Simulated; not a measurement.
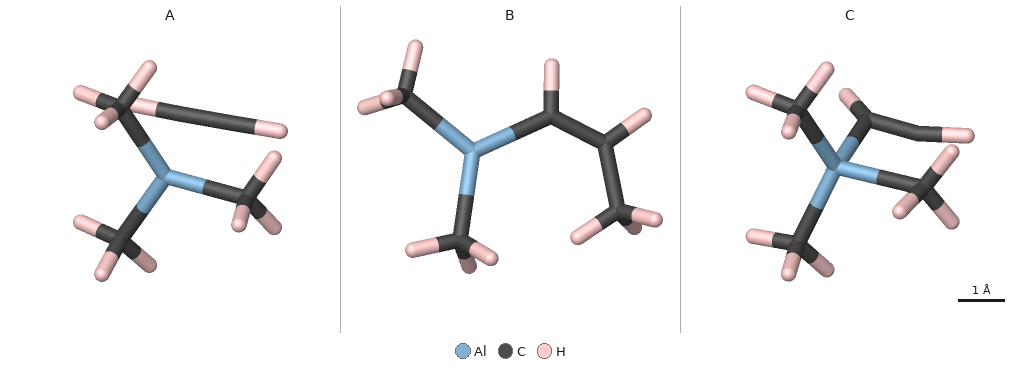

Three geometries of C$_{5}$H$_{11}$Al: a saddle point and the two minima that it joins, in shuffled order. A stick model, seen at a tilt. Sticks join atoms that are closer than about 1.2 times the sum of their covalent radii (a little more with hydrogen).

Stationary points at PBE0-D4/def2-TZVP, single-point energies with CCSD(T)/CBS, SPW92 (LDA), B97M-V, wB97M-V, B3LYP-D4, B2PLYP (def2-TZVPP where no basis is named). The energies are electronic, without zero-point or thermal terms, and both ends are the minima reached downhill from the saddle, with any fragments still in contact. CCSD(T)/CBS stands for a frozen-core estimate: MP2 correlation extrapolated from def2-TZVPP and def2-QZVPP, CCSD(T) minus MP2 from the smaller set.

> Which frame is the transition state, what reaction does it lead through, and what barrier is to be expected?

Frame C is the saddle point. Counted by bonded pieces, A holds C₂H₂ + C₃H₉Al and B holds C₅H₁₁Al. From A over the saddle to B, bonds form: Al–C (2.57 → 2.07 → 1.95 Å), C–C (3.09 → 2.23 → 1.49 Å). A bond breaks: Al–C (1.97 → 2.09 → 3.49 Å). The saddle has one imaginary mode, 437i cm⁻¹. With CCSD(T)/CBS the barrier is 0.90 eV from A and 2.24 eV from B, and B lies 1.35 eV below A.

| level | barrier from A (eV) | barrier from B (eV) | B less A (eV) |
| --- | --- | --- | --- |
| CCSD(T)/CBS | 0.90 | 2.24 | −1.35 |
| SPW92 (LDA) | 0.32 | 2.05 | −1.73 |
| B97M-V | 0.68 | 2.23 | −1.55 |
| wB97M-V | 0.85 | 2.23 | −1.38 |
| B3LYP-D4 | 0.77 | 2.23 | −1.46 |
| B2PLYP | 0.85 | 2.27 | −1.42 |

Against CCSD(T)/CBS, B2PLYP comes closest on the barrier from A (−0.05 eV) and SPW92 (LDA) misses most (−0.57 eV).

Limits of the set-up: the start holds two separate molecules, 2.6 Å apart at their closest, whose relative position is a soft coordinate.

Run times: 18 of the runs behind this (inputs of 17 atoms) took 1.6 s to 1.8 min of wall time each (median 2.7 s), on one NVIDIA H100 GPU, with 4 threads of AMD EPYC 7R13. For example: B3LYP-D4/def2-TZVPP (3 runs), 1.6 to 2.4 s each; B97M-V/def2-TZVPP (3 runs), 2.5 to 3.6 s each; wB97M-V/def2-TZVPP (3 runs), 2.6 to 3.2 s each; PBE0-D4/def2-TZVP vibrational analysis (3 runs), 87 s to 1.8 min each. The times give a sense of scale, and aren't a controlled comparison. The hosts and some GPUs were shared, so the times are rough. The program was a development build.
